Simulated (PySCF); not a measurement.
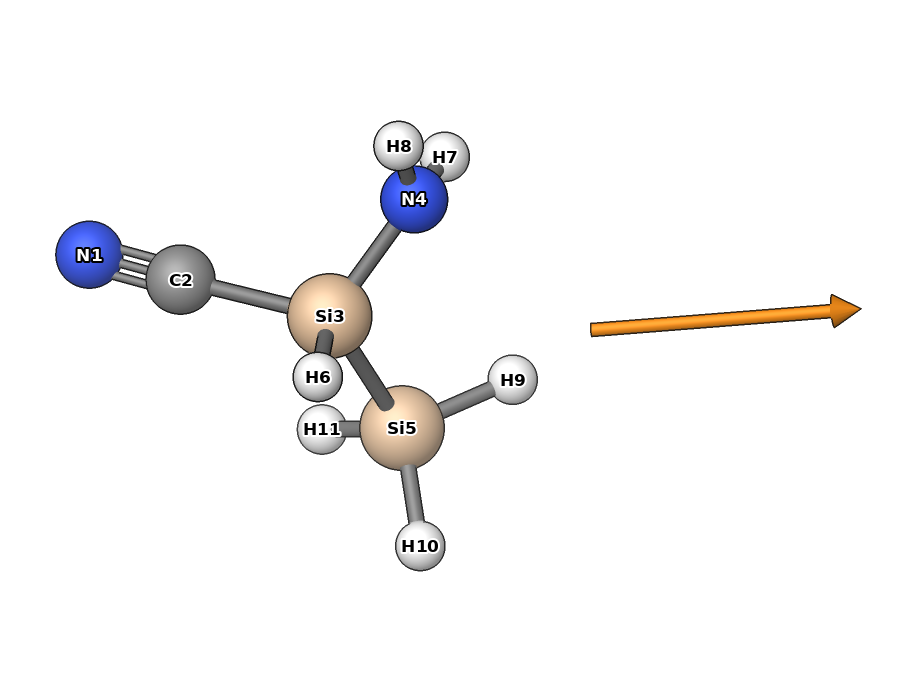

The arrow beside the molecule shows the direction of the dipole moment, from the negative to the positive end (its length means nothing). The geometry was computed by an optimisation with PBE0-D3(BJ)/def2-SVP. No frequency run is at hand to confirm it as a minimum. Method: BLYP/pcSseg-2, gas phase (PySCF 2.14.0).

How large is the dipole moment?

Answer. 3.67 D; it points from the side of N1 to the side of H9 (the outermost atoms at the two ends).

The BLYP/pcSseg-2 NMR shielding run behind this (11 atoms in its input) took 32 s of wall time on one thread (processor not recorded).
